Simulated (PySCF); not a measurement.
Excited-state calculation, with input and output: C$_{4}$H$_{2}$F$_{3}$OP

- system: C$_{4}$H$_{2}$F$_{3}$OP, SMILES FC(F)(F)c1cpco1
- method: TDDFT X3LYP/def2-SVPD, vertical, gas phase, core orbitals frozen in the response (PySCF 2.14.0)

The geometry comes from this level: GFN2-xTB. It belongs to a series of runs on one base structure; here: X3LYP/def2-SVPD; 3 states.

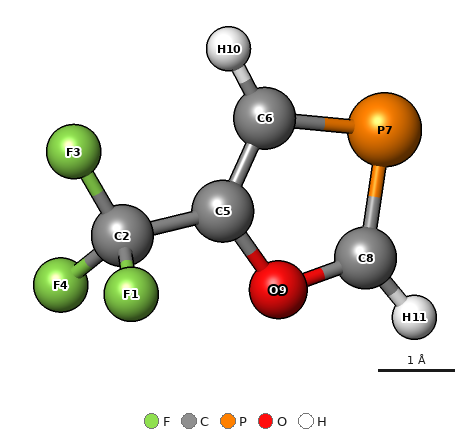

The input geometry (ball-and-stick view, seen at a tilt; atoms are numbered from 1 in the order of the input). Bond lengths as drawn: C–C 1.36 to 1.50 Å, C–F 1.34 Å, C–H 1.07 to 1.08 Å, C–O 1.34 Å and C–P 1.71 to 1.77 Å.

## Input
```
{"job": {"kind": "uv", "xc": "X3LYP", "basis": "def2-SVPD", "nstates": 3, "ntriplets": 0, "tda": false}, "charge": 0, "multiplicity": 1}
F     -1.988480    -0.920396     1.103803
C     -1.610203    -0.164022     0.061967
F     -2.250539     1.005051     0.177425
F     -2.090499    -0.764573    -1.037906
C     -0.126203     0.030966     0.006214
C      0.563915     1.201917     0.053166
P      2.302068     0.899592    -0.049096
C      1.915269    -0.766216    -0.144271
O      0.616738    -1.074044    -0.104208
H      0.096152     2.164303     0.140822
H      2.577208    -1.609907    -0.233879
```

The first line tells a small driver script what to run in PySCF; the rest is the geometry in Å.

Launched with:
```bash
OMP_NUM_THREADS=1 python <driver script> task.json out
```

## The program's output
```
coarse grid: 11552 points
cycle   1  E = -868.7566351292  dE =  1.742e+00  |g| = 9.337e-01  |ddm| = 5.473e+00
cycle   2  E = -868.5345858122  dE =  2.220e-01  |g| = 1.501e+00  |ddm| = 2.226e+00
cycle   3  E = -868.9123372038  dE = -3.778e-01  |g| = 8.721e-02  |ddm| = 1.398e+00
cycle   4  E = -868.9129432065  dE = -6.060e-04  |g| = 6.927e-02  |ddm| = 2.043e-01
cycle   5  E = -868.9141124026  dE = -1.169e-03  |g| = 1.523e-02  |ddm| = 1.082e-01
cycle   6  E = -868.9141646663  dE = -5.226e-05  |g| = 6.205e-03  |ddm| = 2.740e-02
cycle   7  E = -868.9141743030  dE = -9.637e-06  |g| = 2.180e-03  |ddm| = 1.106e-02
final grid: 113528 points
cycle   8  E = -869.0317963984  dE = -3.407e-05  |g| = 7.378e-03  |ddm| = 1.057e-01
cycle   9  E = -869.0317655473  dE =  3.085e-05  |g| = 1.340e-02  |ddm| = 2.460e-02
cycle  10  E = -869.0318075062  dE = -4.196e-05  |g| = 1.978e-03  |ddm| = 1.753e-02
cycle  11  E = -869.0318084347  dE = -9.286e-07  |g| = 2.560e-04  |ddm| = 2.638e-03
cycle  12  E = -869.0318084463  dE = -1.161e-08  |g| = 1.063e-04  |ddm| = 5.309e-04
cycle  13  E = -869.0318084494  dE = -3.064e-09  |g| = 3.557e-05  |ddm| = 2.284e-04
cycle  14  E = -869.0318084497  dE = -2.867e-10  |g| = 1.196e-05  |ddm| = 6.200e-05
```

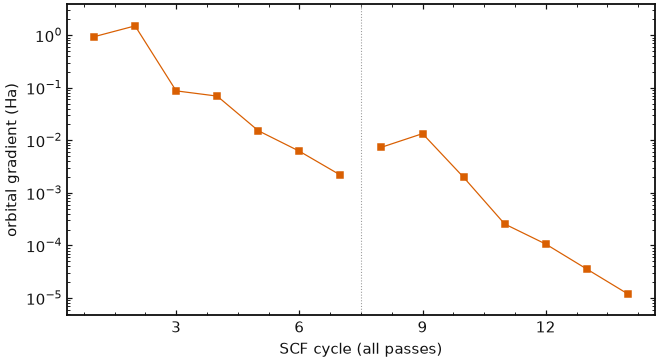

Convergence of the self-consistent field: orbital gradient against the SCF cycle. The dotted line marks the change from a coarse to the final integration grid. The first 7 cycles use a coarse grid, the final grid takes over at cycle 8, and the field converges after 14 cycles in all.

```
converged SCF energy = -869.0318084497

Static polarisability (au): isotropic 74.035, principal 53.285 75.344 93.475

Singlet excitations
state   eV       nm        f      main configurations
  1   5.4256    228.5   0.09847   H->L 0.88
  2   5.6669    218.8   0.00768   H->L+1 0.50, H-1->L 0.43
  3   5.7742    214.7   0.00783   H-2->L 0.97
```

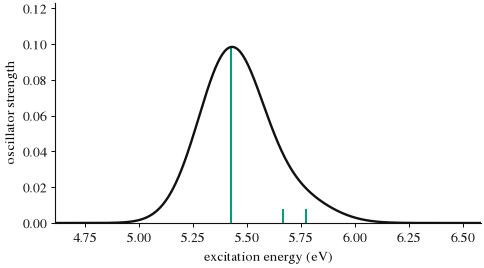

Computed excitations as sticks (degenerate states added up, dark ones marked on the axis), with a Gaussian envelope of 0.35 eV full width at half maximum, scaled to the tallest. Of the 3 states the lowest lies at 5.43 eV (f = 0.098); the strongest line is at 5.43 eV, or 229 nm (f = 0.098).

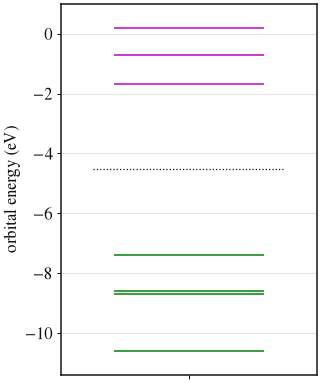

Orbital energies near the frontier; the dotted line parts filled from empty levels, and levels within 0.02 eV of each other stand side by side. Highest filled −7.39 eV, lowest empty −1.67 eV, 5.72 eV apart.

## Key numbers

- outcome: converged
- total energy: −869.031808 hartree
- HOMO: −7.39 eV
- LUMO: −1.67 eV
- dipole moment: 1.84 D
- mean polarisability: 74.03 a.u.
- lowest excitation: 5.43 eV
- hardware: 1 CPU thread, shared host
- wall time: 81 s
- peak memory: 0.86 GiB

## Remarks

Settings chosen away from the usual ones: X3LYP/def2-SVPD; 3 states.
